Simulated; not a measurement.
## WS2/WS2 (multilayer of trigonal-prismatic sheets): band gap by G0W0 on PBE

Wanted: the gap of WS2/WS2 (multilayer of trigonal-prismatic sheets) with a many-body correction, and the time that it takes.

Main program and level: unnamed code; PBE, then G0W0 on it, plane waves, PAW.

### Step 1. The starting structure

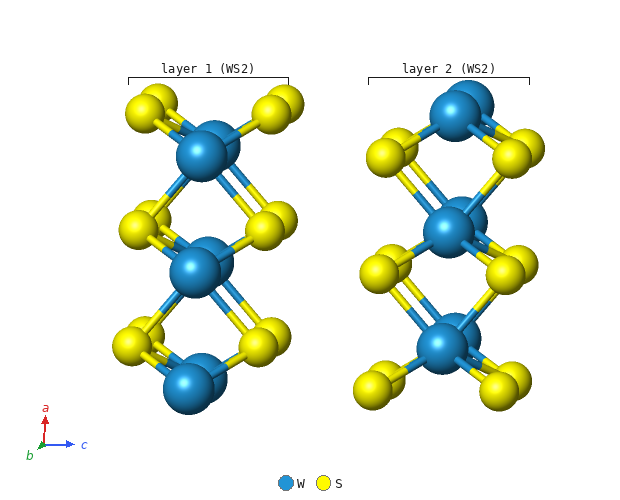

The cell as given, from the side, with the c axis across the page (tungsten blue, sulfur yellow). 3×2×1 cells are drawn.

The cell holds 6 atoms: 2 W and 4 S. Cell: a = 3.185 Å, b = 3.185 Å, c = 45.800 Å, α = 90.0°, β = 90.0°, γ = 120.0°. Regions: layer 1 (WS2), 3 atoms (1 W and 2 S); layer 2 (WS2), 3 atoms (1 W and 2 S). Vacuum lies along c.

The start is a generated structure, not a measured one. At the settings of the band run the largest force is still 0.12 eV/Å. Spin-orbit coupling is left out unless a step names it. The default PAW set here is soft_2. Its files were made with PBE. The Coulomb interaction is cut off across the vacuum.

### Step 2. Relaxing the structure

The structure is relaxed first.

This step: DFT, PBE-D3(BJ), plane waves, PAW.

File input.yaml:

```yaml
crystal:
  lattice:
    - [3.185, 0.0, 0.0]
    - [-1.5925, 2.7582909111, 0.0]
    - [0.0, 0.0, 45.8]
  atoms:
    - { symbol: W, position: [0.3333333333, 0.6666666667, 0.4329694323] }
    - { symbol: S, position: [0.6666666667, 0.3333333333, 0.4672489083] }
    - { symbol: S, position: [0.6666666667, 0.3333333333, 0.3986899563] }
    - { symbol: W, position: [0.6666666667, 0.3333333333, 0.5670305677] }
    - { symbol: S, position: [0.3333333333, 0.6666666667, 0.6013100437] }
    - { symbol: S, position: [0.3333333333, 0.6666666667, 0.5327510917] }
  periodic: [true, true, false]
kpoints:
  mp_grid: { grid: [9, 9, 1] }
hamiltonian:
  xc: pbe
  dispersion: d3bj
scf:
  occupations: { method: fermi_dirac, width: 0.02 }
relax:
  f_tol: 0.01
  max_steps: 100
  cell: {}
output:
  write_density: true
  write_potential: true
  elf: true
  volumetric_format: npy
```

The run is started by

```
$ dft run input.yaml --threads 3 --pin off --max-ram 92160MiB --backend cuda --events-out ev --progress --plain --runs-dir out --devices 1 --max-vram 13GiB
```

Numbers of over 12 decimals in the logs are rounded to 6 here.

What it wrote:

```text
GPUs: using 1 of 1 available (devices: 1).
Engine: dft, x86_64-unknown-linux-gnu
Pseudopotentials: kind: paw
Pseudopotential: W, paw, valence charge 14, recommended cutoff 420 eV (normal), W.paw
Pseudopotential: S, paw, valence charge 6, recommended cutoff 420 eV (normal), S.paw
Functional definition: PBE
  parameter kappa = 0.804
  parameter beta = 0.066725
  exchange = pbe_x(kappa = kappa, mu = beta*pi^2/3)
  correlation = pbe_c(beta = beta)
device memory: the entry about to start is reckoned to put 2.7 GiB on a device that reports 54.9 GiB free (of which the cap on the GPU budget leaves the run 13.0 GiB)
GPU FFT provider: cuFFT
GPU libraries: cuBLAS 13.8.2, cuFFT 12.4.0, cuSOLVER 12.3.4
Crystal: 6 atoms, lattice volume = 402.360 Å³
Basis set: ecut = 420 eV, 7917 PW (Γ), exchange–correlation on 48×48×640 points (8 copies of the dense FFT grid, shifted against one another)
Bands: 32, of which v1, the nominal top of the filled ones, is band 26 counted from 1 (25 counted from 0)
Symmetry: 12 space group operations
Space group: P-3m1 (ITA 164), of the structure as read, at distance tolerance 7.4e-5 Å
k-points: 12 of 81
Non-local potential: W, projectors of the file, l = 0: 3, l = 1: 2, l = 2: 2, l = 3: 1
Non-local potential: S, projectors of the file, l = 0: 2, l = 1: 2, l = 2: 2
PAW form: soft (Blöchl's): semilocal exchange-correlation on the pseudo side does not see the compensation charge
PAW one-centre angular grid: W, 590 points (default); XC on 64 Gauss nodes
PAW one-centre angular grid: S, 110 points (default); XC on 64 Gauss nodes
Initial density: superposition of atomic densities (neutral atoms: chi_scale 0, normalization atom), corrected by the library's trained network
Initial wavefunctions: pseudopotential atomic-orbital guess
GPU buffer pool allocated for 184320 grid points (all kernels)
GPU transforms: local potential and band sums: pruned to the plane-wave sphere, on 24×24×320
Functional: x = pbe(κ = 0.804, μ = 0.219515), c = pbe(β = 0.066725)
SCF iter   1: F=—  HF=-24384.974788 eV  |F-HF|=—  |Δ(HF+E_count)|=         —  Δρ=2.77e-3  dr2=3.92e-2  ethr=1.77e-3  ⟨swp⟩=15.0  Hψ=2985  notcnv=0
preconditioner: auto → Resta (q_TF=auto, 1.940 Å⁻¹)  ε∞=2.8  [insulator: Δε(μ)=1.329 eV  Ē_g=8.313 eV  σ=0.020 eV  W_gap=1.00  n_scr=28 (ndim 8)  ℏωp=11.1 eV  f_vac=0.716  D(μ)=0.00/eV (n_scr^D=0)  ε∞_Penn≈2.8  vacuum switching on, ρ_ref=5.0e-3 e/Å³]
SCF iter   2: F=—  HF=-24384.984273 eV  |F-HF|=—  |Δ(HF+E_count)|=   9.49e-3  Δρ=1.71e-3  dr2=3.15e-2  ethr=7.54e-5  ⟨swp⟩=5.1  Hψ=1156  notcnv=0
SCF iter   3: F=—  HF=-24384.982772 eV  |F-HF|=—  |Δ(HF+E_count)|=   1.50e-3  Δρ=1.11e-3  dr2=2.21e-3  ethr=6.06e-5  ⟨swp⟩=3.6  Hψ=704  notcnv=0
SCF iter   4: F=—  HF=-24384.986413 eV  |F-HF|=—  |Δ(HF+E_count)|=   3.64e-3  Δρ=5.38e-4  dr2=2.65e-3  ethr=4.25e-6  ⟨swp⟩=3.7  Hψ=990  notcnv=0
SCF iter   5: F=—  HF=-24384.986407 eV  |F-HF|=—  |Δ(HF+E_count)|=   6.06e-6  Δρ=1.33e-4  dr2=1.46e-4  ethr=4.25e-6  ⟨swp⟩=2.4  Hψ=552  notcnv=0
SCF iter   6: F=—  HF=-24384.986383 eV  |F-HF|=—  |Δ(HF+E_count)|=   2.38e-5  Δρ=3.62e-5  dr2=1.09e-5  ethr=2.80e-7  ⟨swp⟩=3.2  Hψ=871  notcnv=0
SCF iter   7: F=—  HF=-24384.986416 eV  |F-HF|=—  |Δ(HF+E_count)|=   3.32e-5  Δρ=8.14e-6  dr2=1.10e-6  ethr=2.09e-8  ⟨swp⟩=3.2  Hψ=788  notcnv=0
SCF iter   8: F=-24384.986416 eV  HF=-24384.986416 eV  |F-HF|=2.37e-8  |Δ(HF+E_count)|=   4.25e-8  Δρ=2.27e-6  dr2=4.79e-8  ethr=1.92e-10  ⟨swp⟩=14.9  Hψ=4753  notcnv=0
SCF 1 converged in 8 iterations: F = -24384.986416 eV  dr2 = 4.79e-8
  greatest PAW one-centre occupation: 1.000 electrons in one spin orbital (limit 2), on the W atom at site 3 (counted from 0), in its partial waves of l = 0
relax step   1: F+E_penalty+E_count = -24384.98641626 eV  Δ(F+E_penalty+E_count) = +0.000e0 eV  max|allowed force component| = 7.462e-2 eV/Å  Δτ_max = 0.0000 Å  P = -3.504 N/m  Ω = 402.360 Å³  fix = [c, alpha, beta]  reactions: c -0.000 N/m  (8 SCF iters, dr2 threshold 1.00e-7 eV, accepted)
[...]
relax step   2: F+E_penalty+E_count = -24384.97644758 eV  Δ(F+E_penalty+E_count) = +9.969e-3 eV  max|allowed force component| = 2.669e-1 eV/Å  Δτ_max = 0.1316 Å  P = +2.367 N/m  Ω = 389.058 Å³  energy of the carried Pulay correction = +6.242e-4 eV  fix = [c, alpha, beta]  (9 SCF iters, dr2 threshold 6.00e-7 eV, rejected (line search))
[...]
relax step   3: F+E_penalty+E_count = -24385.00292888 eV  Δ(F+E_penalty+E_count) = -1.651e-2 eV  max|allowed force component| = 4.996e-2 eV/Å  Δτ_max = 0.0118 Å  P = +0.036 N/m  Ω = 394.723 Å³  energy of the carried Pulay correction = +3.558e-4 eV  fix = [c, alpha, beta]  reactions: c +0.000 N/m  (14 SCF iters, accepted)
[...]
relax step   4: F+E_penalty+E_count = -24385.00118159 eV  Δ(F+E_penalty+E_count) = +1.747e-3 eV  max|allowed force component| = 1.764e-1 eV/Å  Δτ_max = 0.0410 Å  P = +0.779 N/m  Ω = 395.130 Å³  energy of the carried Pulay correction = +3.367e-4 eV  fix = [c, alpha, beta]  (8 SCF iters, dr2 threshold 1.56e-7 eV, rejected (line search))
[...]
relax step   5: F+E_penalty+E_count = -24385.00391101 eV  Δ(F+E_penalty+E_count) = -9.821e-4 eV  max|allowed force component| = 1.258e-2 eV/Å  Δτ_max = 0.0205 Å  P = +0.024 N/m  Ω = 395.100 Å³  energy of the carried Pulay correction = +3.381e-4 eV  fix = [c, alpha, beta]  reactions: c +0.000 N/m  (11 SCF iters, accepted)
[...]
relax step   6: F+E_penalty+E_count = -24385.00407285 eV  Δ(F+E_penalty+E_count) = -1.618e-4 eV  max|allowed force component| = 4.212e-4 eV/Å  Δτ_max = 0.0134 Å  P = -0.007 N/m  Ω = 395.290 Å³  energy of the carried Pulay correction = +3.291e-4 eV  fix = [c, alpha, beta]  reactions: c -0.000 N/m  (10 SCF iters, dr2 threshold 9.90e-9 eV, accepted)
[...]
relax step   7: F+E_penalty+E_count = -24385.00375275 eV  Δ(F+E_penalty+E_count) = +3.201e-4 eV  max|allowed force component| = 5.033e-4 eV/Å  Δτ_max = 0.0000 Å  P = -0.007 N/m  Ω = 395.290 Å³  fix = [c, alpha, beta]  reactions: c -0.000 N/m  stress off target by 7.16e-3 N/m on what of the cell is left free  SCF on the basis re-selected at this cell (its energy is not comparable with the rows above)  (7 SCF iters)
basis re-selected at this cell: Δ(F+E_penalty+E_count) = +3.201e-4 eV, ΔP = -0.001 N/m vs the last step (what re-selecting the basis moved, of the pressure what is left beyond the Pulay correction that the steps carried, after the strain that the cell walked since its last selection, with what the two solves' SCF thresholds leave and, on support functions, any second-order correction that the steps lacked; it is no m [...]
SCF converged after 7 iterations
Free energy (F): -24385.003753 eV
Harris-Foulkes:  -24385.003753 eV  (|F-HF|=2.18e-11)
Internal energy: -24385.003753 eV  (E = F + TS)
E sigma→0 (E₀):  -24385.003753 eV
Fermi energy:    -4.567493 eV
--- Per-component energies (eV) ---
  E_band       = -1244.911580
  E_kinetic    = 1333.561618
  E_local      = -221118.415921  (includes V_loc(G=0)·N_el)
  E_nonlocal   = 114.698416
  E_hartree    = 109763.036253
  E_xc         = -924.719505
  E_vxc        = -830.606390  (∫ρ·V_xc dr)
  E_paw        = -19526.293110  (= ΣΔE_a)
  E_vpaw       = -270.222244  (= ΣTr[D̂ρ^β])
  E_aug_tail   = -0.000125  (compensation charges beyond the density's cutoff)
  E_ewald      = 105975.345092
  E_disp       = -2.216471  (pairwise vdW)
  E_smearing   = -0.000000  (= −TS)
  E_closure    = 0.000000  (closes the sum)
  Σ components = -24385.003753   (vs F -24385.003753, Δ=0.00e0)
--- Forces (eV/Å), atoms counted from 1 ---
  atom   1  W      0.00000000     0.00000000     0.00008085
  atom   2  S      0.00000000    -0.00000000     0.00004903
  atom   3  S     -0.00000000     0.00000000    -0.00050326
  atom   4  W     -0.00000000    -0.00000000    -0.00008085
  atom   5  S     -0.00000000    -0.00000000     0.00050326
  atom   6  S     -0.00000000     0.00000000    -0.00004903
  max |Σ_I F_I| component: 4.63e-18 eV/Å
--- 2D stress c σ (N/m, compression-positive) ---
       -0.007157       0.000000       0.000000
        0.000000      -0.007157      -0.000000
        0.000000      -0.000000      -0.000000
  P = ½ c Tr σ = -0.0072 N/m
--- Band table (eV; the first three rows and the last of 12) ---
  k-point 0: bands = [... 22 lower, -7.2444, -7.2444, -6.0166, -5.2675, -2.7693, -2.7693, -2.7514, -2.7514, ... 2 higher]
  k-point 1: bands = [... 22 lower, -7.2044, -6.8470, -6.0625, -5.5709, -3.0850, -2.9701, -2.8927, -2.8687, ... 2 higher]
  k-point 2: bands = [... 22 lower, -7.4625, -7.0666, -6.4546, -6.3829, -3.5746, -3.1543, -3.1480, -3.0086, ... 2 higher]
  k-point 11: bands = [... 22 lower, -8.0862, -8.0862, -5.7603, -5.6402, -3.7612, -3.7612, -2.7677, -2.0927, ... 2 higher]
--- Relaxed structure (6 steps of the walk, 4 accepted, 1 SCFs on fresh bases) ---
  F+E_penalty+E_count = -24385.00375275 eV   max|allowed force component| = 5.033e-4 eV/Å   (the final SCF, on the basis selected at the relaxed cell)
  cell:  # Å, volume = 395.2904 Å³
    - [3.156895, 0, 0]
    - [-1.578447, 2.733951, 0]
    - [0, 0, 45.8]
  atoms:
    - { symbol: W, position: [0.333333, 0.666667, 0.433593] }
    - { symbol: S, position: [0.666667, 0.333333, 0.467973] }
    - { symbol: S, position: [0.666667, 0.333333, 0.399173] }
    - { symbol: W, position: [0.666667, 0.333333, 0.566407] }
    - { symbol: S, position: [0.333333, 0.666667, 0.600827] }
    - { symbol: S, position: [0.333333, 0.666667, 0.532027] }
```

Wall time 19 s (1 × NVIDIA H100 80GB HBM3 (shared by 6 runs) with 3 threads of AMD EPYC 7R13 (Zen 3), shared host); peak memory 1 GiB; 14 s of CPU time.

The steps of the relaxation:

| step | energy less that of the first step (eV) | largest force component (eV/Å) | volume (Å³) |
| --- | --- | --- | --- |
| 1 | 0.0000 | 0.0746 | 402.36 |
| 2 | 0.0100 | 0.2669 | 389.06 |
| 3 | -0.0165 | 0.0500 | 394.72 |
| 4 | -0.0148 | 0.1764 | 395.13 |
| 5 | -0.0175 | 0.0126 | 395.10 |
| 6 | -0.0177 | 0.0004 | 395.29 |
| 7* | -0.0173 | 0.0005 | 395.29 |

Relaxation steps marked * repeat the geometry before them on a plane-wave basis chosen anew for their cell, so energy and pressure can jump there. Relaxation steps 2, 4 were tried and not accepted.

Forces are held to the 12 operations that the run works with; a distortion that breaks them can't arise in this run.

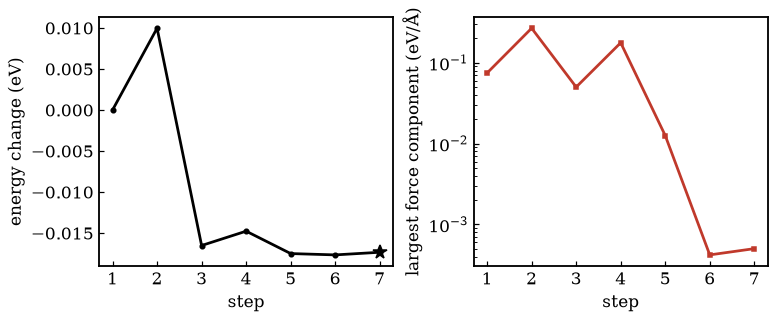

Energy and largest force along the relaxation. Stars mark steps on a basis chosen anew.

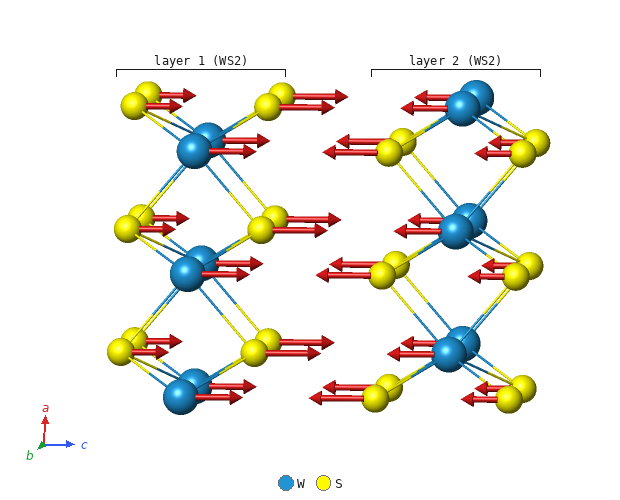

Displacements in the relaxation, exaggerated, measured against the changing cell; the longest in the cell stands for 0.03 Å. 3×2×1 cells are drawn.

| cell as run | before | after | change |
| --- | --- | --- | --- |
| a (Å) | 3.185 | 3.157 | -0.9 % |
| b (Å) | 3.185 | 3.157 | -0.9 % |

The atoms that moved most (Å, along periodic axes as changes of fractional coordinates times the final cell, across vacuum about the mean position):

| atom | dx | dy | dz | length |
| --- | --- | --- | --- | --- |
| S2 | 0.000 | 0.000 | 0.033 | 0.033 |
| S6 | 0.000 | 0.000 | -0.033 | 0.033 |
| W1 | 0.000 | 0.000 | 0.029 | 0.029 |
| W4 | 0.000 | 0.000 | -0.029 | 0.029 |
| S5 | 0.000 | 0.000 | -0.022 | 0.022 |
| S3 | 0.000 | 0.000 | 0.022 | 0.022 |

Final coordinates:

```xyz
6
Lattice="3.1569 0.0000 0.0000 -1.5784 2.7340 0.0000 0.0000 0.0000 45.8000" Properties=species:S:1:pos:R:3
W     0.0000    1.8226   19.8586
S     1.5784    0.9113   21.4332
S     1.5784    0.9113   18.2821
W     1.5784    0.9113   25.9414
S     0.0000    1.8226   27.5179
S     0.0000    1.8226   24.3668
```

The program's warnings for this run: band table not solved further.

### Step 3. The PBE band structure

Levels along a band path and on the mesh show where this functional puts the band edges.

This step: DFT, PBE, plane waves, PAW.

The cell differs from the one that the last finished run ended in (c 45.800 → 41.700 Å).

File input.yaml:

```yaml
crystal:
  lattice:
    - [3.1568945706, 0.0, 0.0]
    - [-1.5784472853, 2.7339508952, 0.0]
    - [0.0, 0.0, 41.7]
  atoms:
    - { symbol: W, position: [0.3333333333, 0.6666666667, 0.4270641574] }
    - { symbol: S, position: [0.6666666667, 0.3333333333, 0.4648241863] }
    - { symbol: S, position: [0.6666666667, 0.3333333333, 0.3892596599] }
    - { symbol: W, position: [0.6666666667, 0.3333333333, 0.5729358426] }
    - { symbol: S, position: [0.3333333333, 0.6666666667, 0.6107403401] }
    - { symbol: S, position: [0.3333333333, 0.6666666667, 0.5351758137] }
  periodic: [true, true, false]
kpoints:
  mp_grid: { grid: [9, 9, 1] }
  band_path:
    path:
      - [0, 0, 0]
      - [0.5, 0, 0]
      - [0.3333333333333, 0.3333333333333, 0]
      - [0, 0, 0]
    npoints: 10
hamiltonian:
  xc: pbe
scf:
  occupations: { method: fermi_dirac, width: 0.02 }
  n_extra_bands: 6
output:
  eigenvalues: true
  forces: true
  stress: true
  write_density: true
  write_potential: true
  elf: true
  volumetric_format: npy
```

What it wrote:

```text
[...]
GPUs: using 1 of 1 available (devices: 1).
[...]
GPU FFT provider: cuFFT
GPU libraries: cuBLAS 13.8.2, cuFFT 12.4.0, cuSOLVER 12.3.4
Crystal: 6 atoms, lattice volume = 359.904 Å³
Basis set: ecut = 420 eV, 6919 PW (Γ), exchange–correlation on 48×48×576 points (8 copies of the dense FFT grid, shifted against one another)
Bands: 32, of which v1, the nominal top of the filled ones, is band 26 counted from 1 (25 counted from 0)
Symmetry: 12 space group operations
[...]
k-points: 12 of 81
[...]
GPU buffer pool allocated for 165888 grid points (all kernels)
[...]
SCF iter   1: F=—  HF=-24382.775047 eV  |F-HF|=—  |Δ(HF+E_count)|=         —  Δρ=3.02e-3  dr2=4.18e-2  ethr=1.77e-3  ⟨swp⟩=14.4  Hψ=2943  notcnv=0
[...]
SCF iter   9: F=-24382.787293 eV  HF=-24382.787293 eV  |F-HF|=1.03e-8  |Δ(HF+E_count)|=   7.54e-9  Δρ=1.18e-6  dr2=1.22e-8  ethr=1.92e-10  ⟨swp⟩=19.6  Hψ=4676  notcnv=0
SCF 1 converged in 9 iterations: F = -24382.787293 eV  dr2 = 1.22e-8
[...]
NSCF: frozen V_eff on 31 k-points
SCF converged after 9 iterations
Free energy (F): -24382.787293 eV
[...]
Internal energy: -24382.787293 eV  (E = F + TS)
E sigma→0 (E₀):  -24382.787293 eV
Fermi energy:    -4.567513 eV
[...]
--- Forces (eV/Å), atoms counted from 1 ---
  atom   1  W      0.00000000     0.00000000    -0.08631874
  atom   2  S      0.00000000    -0.00000000    -0.02193064
  atom   3  S      0.00000000    -0.00000000    -0.11500485
  atom   4  W      0.00000000    -0.00000000     0.08631874
  atom   5  S      0.00000000     0.00000000     0.11500485
  atom   6  S      0.00000000     0.00000000     0.02193064
  max |Σ_I F_I| component: 1.73e-17 eV/Å
--- 2D stress c σ (N/m, compression-positive) ---
        4.290123       0.000000       0.000000
        0.000000       4.290123       0.000000
        0.000000       0.000000       0.000000
  P = ½ c Tr σ = 4.2901 N/m
--- Band table (eV; the first three rows and the last of 12) ---
  k-point 0: bands = [... 22 lower, -7.2444, -7.2444, -6.0166, -5.2675, -2.7693, -2.7693, -2.7514, -2.7514, ... 2 higher]
  k-point 1: bands = [... 22 lower, -7.2044, -6.8470, -6.0625, -5.5710, -3.0850, -2.9702, -2.8928, -2.8687, ... 2 higher]
  k-point 2: bands = [... 22 lower, -7.4626, -7.0666, -6.4546, -6.3829, -3.5747, -3.1543, -3.1480, -3.0086, ... 2 higher]
  k-point 11: bands = [... 22 lower, -8.0862, -8.0862, -5.7603, -5.6402, -3.7612, -3.7612, -2.7677, -2.0928, ... 2 higher]
```

Elapsed: 9.2 s, on 1 × NVIDIA H100 80GB HBM3 (shared by 6 runs) with 3 threads; peak memory 1 GiB.

Reading the cycles: dr2 is the Hartree energy of the density residual (eV), the measure of convergence; HF is the Harris–Foulkes estimate of the energy, which meets the free energy F at convergence.

Numbers from this step:

- filled bands: 26
- gap: 1.353 eV
- valence top at: Γ
- conduction bottom at: k = (0.167, 0.167, 0.000)
- least direct gap: 1.879 eV
- cell height: 41.7 Å
- thickness between outer atoms: 9.236 Å
- ionisation potential (top face): 5.267 eV
- electron affinity (top face): 3.914 eV

Over mesh and path the gap is 1.353 eV, from k = Γ to k = (0.167, 0.167, 0.000). The least direct gap found is 1.879 eV, at k = (0.333, 0.333, 0.000). On the 9×9×1 mesh alone the same run gives 1.450 eV, so that mesh misses an edge of PBE: 1.450 − 1.353 = +0.097 eV.

Electronic bands along the path, in eV, zero at the top of the highest nominally filled band:

| point | band 23 | band 24 | band 25 | band 26 | band 27 | band 28 | band 29 | band 30 |
| --- | --- | --- | --- | --- | --- | --- | --- | --- |
| Γ | -1.98 | -1.98 | -0.75 | 0.00 | 2.50 | 2.50 | 2.52 | 2.52 |
| M | -1.71 | -1.58 | -1.44 | -1.34 | 2.52 | 2.55 | 2.87 | 3.04 |
| K | -2.82 | -2.82 | -0.49 | -0.37 | 1.51 | 1.51 | 2.50 | 3.17 |
| Γ | -1.98 | -1.98 | -0.75 | 0.00 | 2.50 | 2.50 | 2.52 | 2.52 |

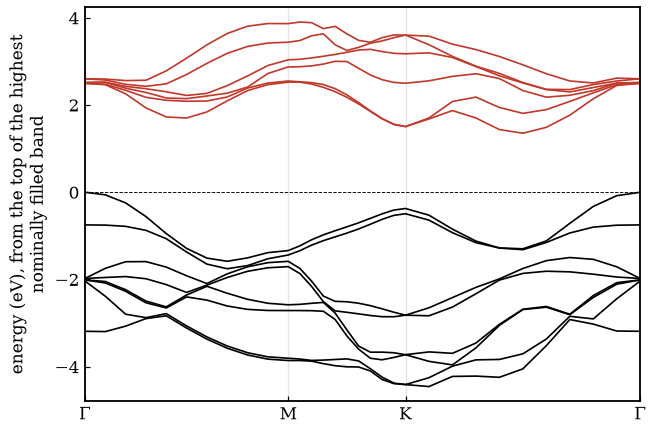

Electronic bands along the path; lines of filled and empty bands in two colours.

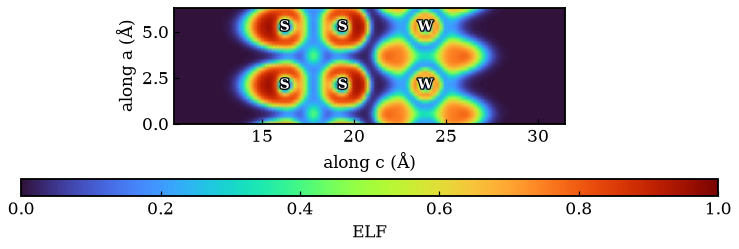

ELF in the ca plane at fractional y = 0.333, with atoms of S and W within 0.2 Å of it. It is the smooth field of the valence electrons, not physical close to the nuclei. The far vacuum is left out of the map.

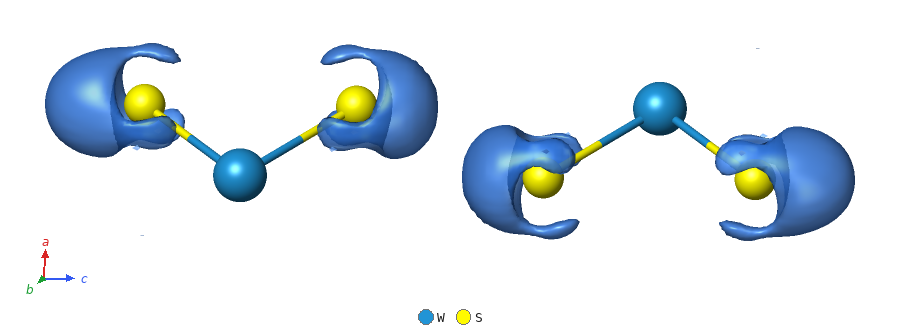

Surface of ELF = 0.85.

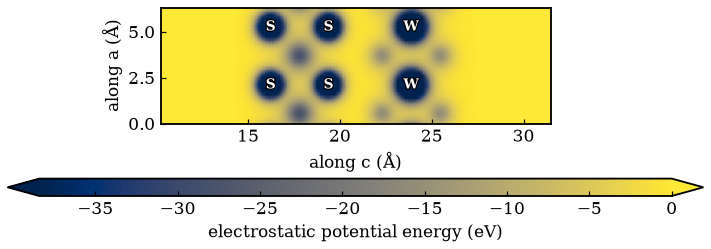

Electrostatic potential energy in the ca plane at fractional y = 0.333, with atoms of S and W within 0.2 Å of it. With pseudopotentials it is smooth inside the atoms' cores, unlike the true potential. The far vacuum is left out of the map.

[end of part 1 of 2]

[Paths, hosts, dates, memory and timing lines, banners, echoed tables and standing remarks are left out of the program output.]

[Logs are printed without paths, hosts, clocks, repeated set-up lines and the standing remarks that a program may print on its own settings, such as how far it seeks lower states.]

[Runs of the session that timed out or met a known fault of the program may be left out.]

[Cells called generated may have been cut or substituted from an entry of the Crystallography Open Database or the Materials Project.]

[Hosts, paths, dates, database ids (printed as entryN), source tags and the programs' standing remarks are cut or masked in the printed files.]
